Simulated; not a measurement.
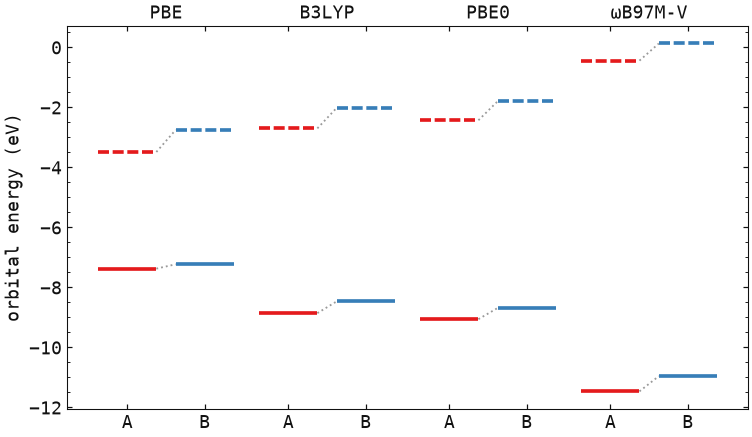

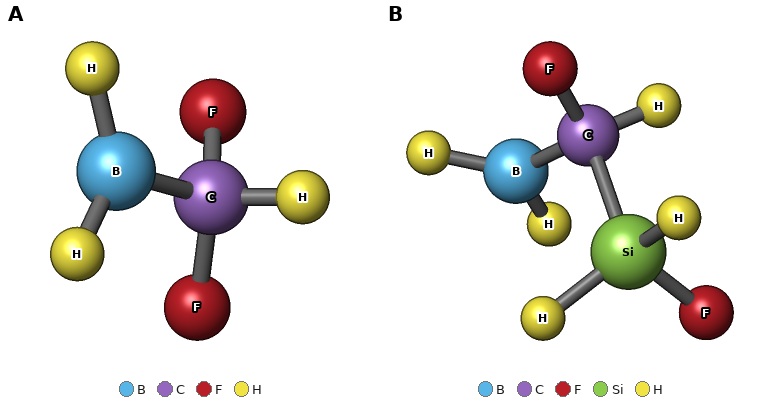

One change: A, CH₃BF₂ (SMILES BC(F)F), becomes B, CH₅BF₂Si (SMILES B[C@@H](F)[SiH2]F). F on C is replaced by SiH₂F (bound through Si). HOMO (solid) and LUMO (dashed) computed in def2-TZVPP at PBE0-D4/def2-TZVP geometries, both minima by their frequencies, gas phase. Empty levels above zero depend strongly on the basis.

Question: What does the change do to HOMO and LUMO?

Answer: PBE: the HOMO rises by 0.15 eV, the LUMO rises by 0.74 eV, and the separation goes from 3.89 to 4.48 eV. B3LYP: the HOMO rises by 0.39 eV, the LUMO rises by 0.68 eV, and the separation goes from 6.16 to 6.45 eV. PBE0: the HOMO rises by 0.37 eV, the LUMO rises by 0.64 eV, and the separation goes from 6.63 to 6.89 eV. ωB97M-V: the HOMO rises by 0.51 eV, the LUMO rises by 0.57 eV, and the separation goes from 11.02 to 11.09 eV.

Question: Do the functionals agree on the effect?

Answer: They agree on the direction for both levels; the HOMO shift lies between 0.15 and 0.51 eV and the LUMO shift between 0.57 and 0.74 eV, while the separations themselves differ by up to 7.1 eV between functionals.

Known limits of this run: one conformer of each flexible molecule.
